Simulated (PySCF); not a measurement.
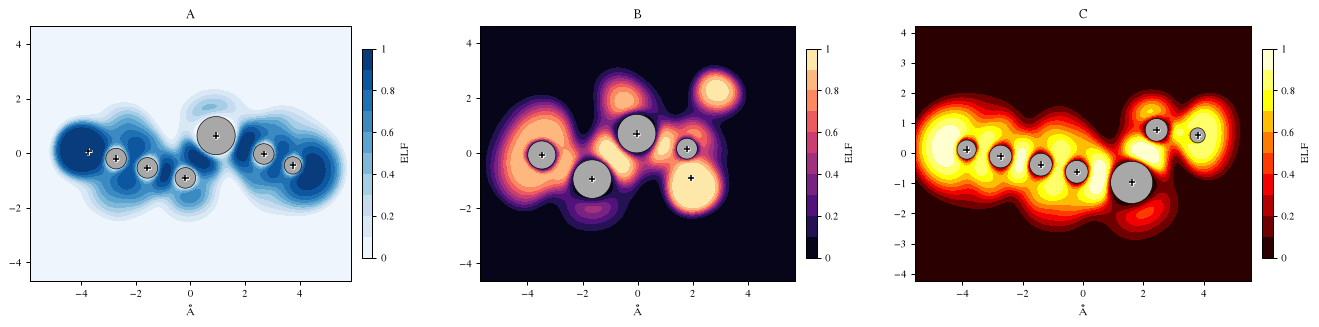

The electron localisation function of 3 systems, each on a plane through atoms (crosses mark nuclei in the plane; grey discs cover the cores).

Theory: PBE0/pcSseg-1, SCF density, gas phase, non-relativistic (PySCF 2.14.0).

System 1: C$_{5}$H$_{6}$FNSi, the plane of atoms C2, Si4 and C5. Geometry: GFN2-xTB.

```csv
atom,x (Å),y (Å),z (Å)
C,-1.8397,0.7466,0.2621
C,-1.2759,-0.4715,0.9752
F,-2.3113,-1.3784,1.1988
Si,0.1030,-1.3991,-0.0030
C,1.5458,-0.2343,0.0182
C,2.4901,0.5268,0.0489
C,3.5516,1.3820,0.0872
N,4.4464,2.1025,0.1232
H,-1.0473,1.4734,0.1032
H,-2.6276,1.2062,0.8565
H,-2.2589,0.4629,-0.7008
H,-0.9322,-0.1867,1.9779
H,-0.3168,-1.6046,-1.3894
H,0.4722,-2.6261,0.7000
```

System 2: C$_{5}$H$_{7}$NSi, the plane of atoms C3, Si4 and C6. Geometry: GFN2-xTB.

```yaml
atoms:
  - { symbol: C, position_ang: [2.5207, -1.5723, -0.1110] }
  - { symbol: C, position_ang: [1.8788, -0.5858, -0.3293] }
  - { symbol: C, position_ang: [1.0711, 0.5850, -0.5682] }
  - { symbol: Si, position_ang: [-0.4861, 0.5938, 0.5489] }
  - { symbol: C, position_ang: [-1.5751, -0.9213, 0.2138] }
  - { symbol: C, position_ang: [-1.4339, 2.1284, 0.0413] }
  - { symbol: N, position_ang: [-2.0082, 3.0689, -0.2722] }
  - { symbol: H, position_ang: [3.1083, -2.4239, 0.0589] }
  - { symbol: H, position_ang: [0.7820, 0.6037, -1.6229] }
  - { symbol: H, position_ang: [1.6745, 1.4767, -0.3820] }
  - { symbol: H, position_ang: [-0.1412, 0.7595, 1.9655] }
  - { symbol: H, position_ang: [-2.4722, -0.9100, 0.8262] }
  - { symbol: H, position_ang: [-1.8878, -0.9673, -0.8268] }
  - { symbol: H, position_ang: [-1.0315, -1.8359, 0.4356] }
```

System 3: C$_{3}$H$_{11}$ClSi$_{3}$, the plane of atoms Si5, Si6 and Cl7. Geometry: GFN2-xTB.

```xyz
18

Si   -0.8559    1.8558   -0.8064
C    -0.5891   -0.0056   -1.0631
C    -1.6227   -0.8979   -0.3371
C    -0.7419   -1.4951    0.7698
Si    0.8421   -0.8759   -0.1086
Si    2.3664    0.3131    1.1504
Cl    4.0158    0.6571    0.0255
H    -1.0195    2.1357    0.6244
H     0.3052    2.5835   -1.3252
H    -2.0659    2.2882   -1.5142
H    -0.5785   -0.1977   -2.1378
H    -1.9923   -1.6791   -1.0008
H    -2.4857   -0.3521    0.0458
H    -0.8777   -2.5641    0.9104
H    -0.9251   -1.0158    1.7297
H     1.4378   -1.9526   -0.9296
H     2.8458   -0.4181    2.3270
H     1.9323    1.6269    1.6279
```

> Match each panel to its system.

Panel A is system 2, C$_{5}$H$_{7}$NSi: the plane holds C, Si, N and H. C–N (1.15 Å): the ELF peaks at about 0.85 between the atoms (a short, multiple covalent bond). Panel B is system 3, C$_{3}$H$_{11}$ClSi$_{3}$: the plane holds C, Si, Cl and H. C–Si (1.91 Å): the ELF peaks at about 0.95 between the atoms; a shared electron pair. Panel C is system 1, C$_{5}$H$_{6}$FNSi: the plane holds C, F, Si and N. C–N (1.15 Å): the ELF peaks at about 0.85 between the atoms: a short, multiple covalent bond.

Time and hardware: 3 timed runs behind this (PBE0/pcSseg-1 NMR shielding; inputs of 14 to 18 atoms) took 48 to 82 s of wall time each, on one thread of Arm Neoverse N1. The hosts were shared with other jobs.
